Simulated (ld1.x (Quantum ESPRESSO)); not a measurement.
Pseudopotential generation for Sm

Samarium (Sm, Z = 62), core [Kr] 4d10, reference valence 4f6 5s2 5p6 5d0 6s1.5 6p0.5, valence charge 16. Level asked for: PAW potential, PBE, fully relativistic, made with ld1.x (Quantum ESPRESSO) 7.5.

**Input**
```
 &input
   title='Sm', zed=62., rel=2, dft='PBE', iswitch=3,
   config='[Xe] 4f6 5d0 6s1.5 6p0.5', rel_dist='average',
   nld=7, rlderiv=3.75, eminld=-5.0, emaxld=5.0, deld=0.02
 /
 &inputp
   pseudotype=3, lpaw=.true., tm=.true., lloc=-1, rcloc=2.15,
   nlcc=.true., rcore=0.80,
   which_augfun='PSQ', rmatch_augfun_nc=.true.,
   file_pseudopw='Sm.UPF', file_wfcaegen='ae.wfc', file_wfcncgen='nc.wfc', file_beta='beta', file_chi='chi', file_wfcusgen='us.wfc'
 /
8
5S  1  0   2.00   0.00  1.80  1.90  0.0
6S  2  0   1.50   0.00  1.80  1.90  0.0
5P  2  1   6.00   0.00  2.45  2.65  0.0
6P  3  1   0.50   0.00  2.45  2.65  0.0
5D  3  2   0.00   0.00  2.55  3.45  0.0
5D  3  2   0.00   0.15  2.55  3.45  0.0
4F  4  3   6.00   0.00  0.70  0.95  0.0
4F  4  3   0.00   0.10  0.70  0.95  0.0
 &test
   configts(1)='4f6 5s2 5p6 5d0 6s1.5 6p0.5'
 /
```

Run as:
```bash
ld1.x < Sm.in > Sm.out
```

**Log**
```
     Program LD1 v.7.5
 classical turning point too close to mesh           4           3           3
 classical turning point too close to mesh           4           3          -4
     --------------------------- All-electron run ----------------------------

     Sm
     dirac relativistic calculation

     atomic number is 62.00
     dft =PBE   lsd =0 sic =0 latt =0  beta=0.20 tr2=1.0E-14
     Exchange-correlation= PBE
                           (   1   4   3   4   0   0   0)
     mesh =1259 r(mesh) =  99.27220 a.u. xmin = -7.00 dx = 0.01250
     1 Ry =  13.60569312 eV, c = 137.03599908

     n l j   nl                  e(Ry)          e(Ha)          e(eV)
     Spin orbit split results
     1 0 0.5 1S 1( 2.00)     -3427.5793     -1713.7897    -46634.5922
     2 0 0.5 2S 1( 2.00)      -559.8664      -279.9332     -7617.3700
     2 1 0.5 2P 1( 2.00)      -530.6354      -265.3177     -7219.6619
     2 1 1.5 2P 1( 4.00)      -486.3252      -243.1626     -6616.7908
     3 0 0.5 3S 1( 2.00)      -122.6998       -61.3499     -1669.4157
     3 1 0.5 3P 1( 2.00)      -110.1305       -55.0653     -1498.4021
     3 1 1.5 3P 1( 4.00)      -101.1580       -50.5790     -1376.3240
     4 0 0.5 4S 1( 2.00)       -24.4190       -12.2095      -332.2378
     4 1 0.5 4P 1( 2.00)       -19.6011        -9.8005      -266.6860
     4 1 1.5 4P 1( 4.00)       -17.6318        -8.8159      -239.8932
     3 2 1.5 3D 1( 4.00)       -79.3787       -39.6894     -1080.0029
     3 2 2.5 3D 1( 6.00)       -77.4302       -38.7151     -1053.4914
     5 0 0.5 5S 1( 2.00)        -3.2246        -1.6123       -43.8725
     5 1 0.5 5P 1( 2.00)        -1.9379        -0.9689       -26.3660
     5 1 1.5 5P 1( 4.00)        -1.6786        -0.8393       -22.8390
     4 2 1.5 4D 1( 4.00)        -9.7089        -4.8544      -132.0958
     4 2 2.5 4D 1( 6.00)        -9.3571        -4.6786      -127.3100
     4 3 2.5 4F 1( 2.57)        -0.2512        -0.1256        -3.4184
     4 3 3.5 4F 1( 3.43)        -0.2115        -0.1058        -2.8778
     5 2 1.5 5D 1( 0.00)        -0.1683        -0.0842        -2.2904
     5 2 2.5 5D 1( 0.00)        -0.1544        -0.0772        -2.1012
     6 0 0.5 6S 1( 1.50)        -0.2905        -0.1453        -3.9527
     6 1 0.5 6P 1( 0.17)        -0.1211        -0.0606        -1.6481
     6 1 1.5 6P 1( 0.33)        -0.1069        -0.0535        -1.4545
     Averaged results
     1 0     1S 1( 2.00)     -3427.5793     -1713.7897    -46634.5922
     2 0     2S 1( 2.00)      -559.8664      -279.9332     -7617.3700
     2 1     2P 1( 6.00)      -501.0952      -250.5476     -6817.7479
     3 0     3S 1( 2.00)      -122.6998       -61.3499     -1669.4157
     3 1     3P 1( 6.00)      -104.1488       -52.0744     -1417.0167
     4 0     4S 1( 2.00)       -24.4190       -12.2095      -332.2378
     4 1     4P 1( 6.00)       -18.2882        -9.1441      -248.8241
     3 2     3D 1(10.00)       -78.2096       -39.1048     -1064.0960
     5 0     5S 1( 2.00)        -3.2246        -1.6123       -43.8725
     5 1     5P 1( 6.00)        -1.7650        -0.8825       -24.0147
     4 2     4D 1(10.00)        -9.4978        -4.7489      -129.2243
     4 3     4F 1( 6.00)        -0.2285        -0.1143        -3.1095
     5 2     5D 1( 0.00)        -0.1600        -0.0800        -2.1769
     6 0     6S 1( 1.50)        -0.2905        -0.1453        -3.9527
     6 1     6P 1( 0.50)        -0.1116        -0.0558        -1.5191

     final scf error:  6.7E-15 reached in  38 iterations

     Etot =  -20868.932797 Ry,  -10434.466399 Ha, -283936.295445 eV

     Ekin =   22630.911050 Ry,   11315.455525 Ha,  307909.230835 eV
     Encl =  -51134.751044 Ry,  -25567.375522 Ha, -695723.730622 eV
     Eh   =    8107.614572 Ry,    4053.807286 Ha,  110309.715830 eV
     Exc  =    -472.707375 Ry,    -236.353688 Ha,   -6431.511487 eV

     normalization and overlap integrals

     s(1S/1S) =  1.000000  <r> =   0.0227  <r2> =    0.0007  r(max) =   0.0144
     s(2S/2S) =  1.000000  <r> =   0.0965  <r2> =    0.0110  r(max) =   0.0819
     s(2P/2P) =  1.000000  <r> =   0.0807  <r2> =    0.0080  r(max) =   0.0630
     s(2P/2P) =  1.000000  <r> =   0.0874  <r2> =    0.0093  r(max) =   0.0679
     s(3S/3S) =  1.000000  <r> =   0.2545  <r2> =    0.0742  r(max) =   0.2341
     s(3P/3P) =  1.000000  <r> =   0.2442  <r2> =    0.0693  r(max) =   0.2199
     s(3P/3P) =  1.000000  <r> =   0.2569  <r2> =    0.0765  r(max) =   0.2341
     s(4S/4S) =  1.000000  <r> =   0.5791  <r2> =    0.3787  r(max) =   0.5408
     s(4P/4P) =  1.000000  <r> =   0.5932  <r2> =    0.4006  r(max) =   0.5476
     s(4P/4P) =  1.000000  <r> =   0.6222  <r2> =    0.4404  r(max) =   0.5686
     s(3D/3D) =  1.000000  <r> =   0.2286  <r2> =    0.0616  r(max) =   0.1869
     s(3D/3D) =  1.000000  <r> =   0.2326  <r2> =    0.0636  r(max) =   0.1893
     s(5S/5S) =  1.000000  <r> =   1.4106  <r2> =    2.2398  r(max) =   1.2654
     s(5P/5P) =  1.000000  <r> =   1.5939  <r2> =    2.8890  r(max) =   1.3811
     s(5P/5P) =  1.000000  <r> =   1.6905  <r2> =    3.2535  r(max) =   1.4519
     s(4D/4D) =  1.000000  <r> =   0.6648  <r2> =    0.5132  r(max) =   0.5830
     s(4D/4D) =  1.000000  <r> =   0.6751  <r2> =    0.5292  r(max) =   0.5903
     s(4F/4F) =  1.000000  <r> =   1.0044  <r2> =    1.4124  r(max) =   0.6129
     s(4F/4F) =  1.000000  <r> =   1.0262  <r2> =    1.4919  r(max) =   0.6129
     s(5D/5D) =  1.000000  <r> =   3.1593  <r2> =   12.4855  r(max) =   2.1125
     s(5D/5D) =  1.000000  <r> =   3.2787  <r2> =   13.4754  r(max) =   2.1660
     s(6S/6S) =  1.000000  <r> =   4.2753  <r2> =   20.7630  r(max) =   3.6615
     s(6P/6P) =  1.000000  <r> =   5.7129  <r2> =   37.5012  r(max) =   4.7014
     s(6P/6P) =  1.000000  <r> =   6.0470  <r2> =   42.0006  r(max) =   5.0046

     ------------------------ End of All-electron run ------------------------

     --------------------- Generating PAW atomic setup --------------------

      Generating local potential from pseudized AE potential:
      Matching radius rcloc =   2.1500

      Local pseudo, rcloc= 2.166 Estimated cut-off energy=     5.33 Ry

      Computing core charge for nlcc:

       r > 0.81 : true rho core
       r < 0.81 : rho core = a sin(br)/r    a=  47.17  b=   3.22

      Integrated core pseudo-charge :  16.39

     Fully relativistic calculation: |psi|^2

     Wfc 5S LC norm =  0.99976036 SC norm =  0.00023963 missing  0.00000000
     Speed at rcutus      0.472 a.u.,  v/c =  0.003446,  (v/c)^2 = -0.00001187

     Wfc 6S LC norm =  0.99997486 SC norm =  0.00002377 missing  0.00000137
     Speed at rcutus      0.190 a.u.,  v/c =  0.001387,  (v/c)^2 =  0.00000193

     Wfc 5P LC norm =  0.99981266 SC norm =  0.00018733 missing  0.00000001
     Speed at rcutus      0.296 a.u.,  v/c =  0.002161,  (v/c)^2 = -0.00000467

     Wfc 5P LC norm =  0.99983265 SC norm =  0.00016730 missing  0.00000005
     Speed at rcutus      0.275 a.u.,  v/c =  0.002009,  (v/c)^2 = -0.00000403

     Wfc 6P LC norm =  0.99998674 SC norm =  0.00001307 missing  0.00000019
     Speed at rcutus      0.223 a.u.,  v/c =  0.001630,  (v/c)^2 =  0.00000266

     Wfc 6P LC norm =  0.99998807 SC norm =  0.00000996 missing  0.00000198
     Speed at rcutus      0.173 a.u.,  v/c =  0.001262,  (v/c)^2 =  0.00000159

     Wfc 5D LC norm =  0.99994777 SC norm =  0.00005220 missing  0.00000002
     Speed at rcutus      0.315 a.u.,  v/c =  0.002302,  (v/c)^2 =  0.00000530

     Wfc 5D LC norm =  0.99995139 SC norm =  0.00004650 missing  0.00000211
     Speed at rcutus      0.323 a.u.,  v/c =  0.002359,  (v/c)^2 =  0.00000556

     Wfc 4F LC norm =  0.99956274 SC norm =  0.00043726 missing  0.00000000
     Speed at rcutus      3.129 a.u.,  v/c =  0.022833,  (v/c)^2 =  0.00052132

     Wfc 4F LC norm =  0.99957266 SC norm =  0.00042725 missing  0.00000009
     Speed at rcutus      3.129 a.u.,  v/c =  0.022833,  (v/c)^2 =  0.00052135
      Wfc-us  5S rcutus= 1.911  Estimated cut-off energy=    14.38 Ry
      Wfc-us  6S rcutus= 1.911  Estimated cut-off energy=    26.52 Ry
      Wfc-us  5P rcutus= 2.646  Estimated cut-off energy=    12.31 Ry
      Wfc-us  5P rcutus= 2.646  Estimated cut-off energy=    12.17 Ry
      Wfc-us  6P rcutus= 2.646  Estimated cut-off energy=    22.92 Ry
      Wfc-us  6P rcutus= 2.646  Estimated cut-off energy=    22.40 Ry
      Wfc-us  5D rcutus= 3.483  Estimated cut-off energy=     9.46 Ry
      Wfc-us  5D rcutus= 3.483  Estimated cut-off energy=     9.43 Ry
      Wfc-us  5D rcutus= 3.483  Estimated cut-off energy=    12.04 Ry
      Wfc-us  5D rcutus= 3.483  Estimated cut-off energy=    11.59 Ry
      Wfc-us  4F rcutus= 0.949  Estimated cut-off energy=   172.74 Ry
      Wfc-us  4F rcutus= 0.949  Estimated cut-off energy=   172.63 Ry
      Wfc-us  4F rcutus= 0.949  Estimated cut-off energy=   174.19 Ry
      Wfc-us  4F rcutus= 0.949  Estimated cut-off energy=   173.89 Ry

     Required augmentation: PSQ   radius:    3.450000

     Q pseudized with Bessel functions
     Expected ecutrho=    1135.5333 due to l1=  3   l2=  3

 %%%%%%%%%%%%%%%%%%%%%%%%%%%%%%%%%%%%%%%%%%%%%%%%%%%%%%%%%%%%%%%%%%%%%%%%%%%%%%
     Error in routine new_paw_hamiltonian (1):
     negative rho
 %%%%%%%%%%%%%%%%%%%%%%%%%%%%%%%%%%%%%%%%%%%%%%%%%%%%%%%%%%%%%%%%%%%%%%%%%%%%%%

     stopping ...
```

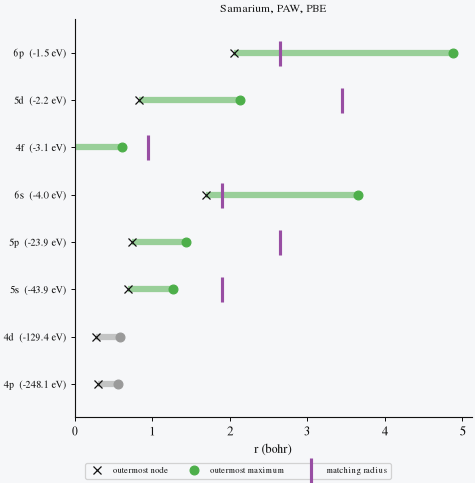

Figure 1. Outer shells of the all-electron reference atom: each bar runs from the outermost node (or the nucleus) to the outermost maximum of u(r); the tick is the radius chosen for the pseudo-wave. Shells without a tick have no pseudo-wave of their own. Levels, nodes and maxima are from ld1.x, scalar-relativistic.

- Radii against the shells: 5s: 1.90 bohr, outside the maximum; 5p: 2.65 bohr, outside the maximum; 6s: 1.90 bohr, between node and maximum; 4f: 0.95 bohr, outside the maximum; 5d: 3.45 bohr, outside the maximum; 6p: 2.65 bohr, between node and maximum.

**Outcome**

```tsv
quantity	value
outcome	ended with an error
hardware	1 CPU thread, shared host
```

**Diagnosis**

The generator stopped with the message “new_paw_hamiltonian: negative rho”. In words: the spherical valence density built from the smooth waves and the augmentation charge turned negative at some radius.

Cost: the run behind this lasted 0.29 s of wall time on one thread (processor not recorded).
